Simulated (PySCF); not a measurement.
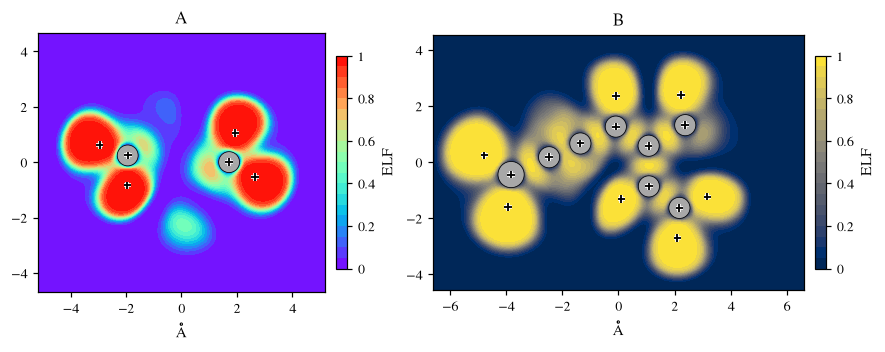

The electron localisation function of 2 systems, each on a plane through atoms (crosses mark nuclei in the plane; grey discs cover the cores).

Method: CAM-B3LYP/def2-SVPD, SCF density, gas phase (PySCF 2.14.0).

System 1: C2H8OS2Si, the plane of atoms H7, C1 and H9. Geometry: GFN2-xTB.

```csv
atom,x (Å),y (Å),z (Å)
C,2.1445,0.4958,0.4580
S,1.0083,1.2444,-0.7456
Si,-0.6111,-0.1767,-0.5783
C,-1.3892,-0.2059,1.1481
O,-0.0503,-1.6806,-0.8169
S,-2.0286,0.3158,-2.1274
H,3.0990,0.9983,0.3433
H,1.7610,0.6487,1.4616
H,2.2502,-0.5631,0.2480
H,-2.2702,-0.8397,1.1498
H,-0.6938,-0.6030,1.8809
H,-1.6905,0.7869,1.4695
H,0.1733,-2.0140,-1.6844
H,-1.7035,1.5926,-2.2287
```

System 2: C7H9B (SMILES BC#C/C=C(/C)C=C), the plane of atoms C7, C8 and H16. Geometry: GFN2-xTB.

```xyz
17

B     3.8940    1.1637    0.5084
C     2.6415    0.3599    0.5497
C     1.6094   -0.2857    0.5790
C     0.4434   -1.0572    0.6297
C    -0.7805   -0.6184    0.2544
C    -1.9719   -1.5182    0.3522
C    -0.9577    0.7300   -0.2464
C    -2.1118    1.2622   -0.6417
H     4.8937    0.7037    0.9104
H     3.8694    2.2523    0.0749
H     0.5627   -2.0688    1.0021
H    -2.4260   -1.6527   -0.6290
H    -2.7220   -1.0811    1.0107
H    -1.6933   -2.4939    0.7427
H    -0.0524    1.3224   -0.2882
H    -2.1638    2.2746   -1.0042
H    -3.0417    0.7193   -0.6214
```

### Match each panel to its system.

Panel A is system 1, C2H8OS2Si: the plane holds C and H. Panel B is system 2, C7H9B: the plane holds B, C and H. C–C (1.22 Å): the ELF peaks at about 0.85 between the atoms; a short, multiple covalent bond.

Cost: of two timed runs behind this (TDDFT CAM-B3LYP/def2-SVPD; inputs of 14 to 17 atoms), the shorter took 79 s of wall time and the longer 1.7 min, on one thread of Arm Neoverse N1. The hosts were shared, so the times are rough.
